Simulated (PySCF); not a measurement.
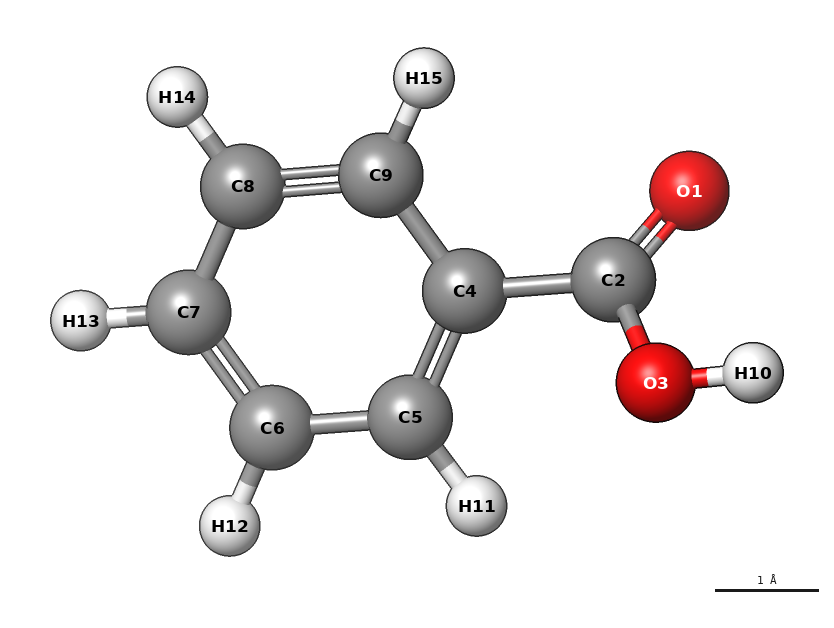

Geometry: an image of a reaction path computed with GFN2-xTB, not a minimum.

Give these bond angles: O1–C2–C4, C2–O3–H10, C2–C4–C5, O3–C2–C4, C4–C5–C6, C4–C5–H11, C5–C4–C9, C6–C5–H11, C6–C7–C8, C6–C7–H13, C7–C6–H12, C7–C8–C9.

| angle | degrees |
| --- | --- |
| O1–C2–C4 | 125.5 |
| C2–O3–H10 | 110.3 |
| C2–C4–C5 | 119.7 |
| O3–C2–C4 | 111.9 |
| C4–C5–C6 | 119.8 |
| C4–C5–H11 | 119.5 |
| C5–C4–C9 | 120.1 |
| C6–C5–H11 | 120.7 |
| C6–C7–C8 | 120.2 |
| C6–C7–H13 | 119.8 |
| C7–C6–H12 | 120.2 |
| C7–C8–C9 | 120.1 |

Cost: the PBE0/pcSseg-1 NMR shielding run behind this (15 atoms in its input) needed 36 s (wall time) on one thread of Arm Neoverse N1, with a peak memory of 0.81 GiB. The host was shared with other jobs, which can slow a run.
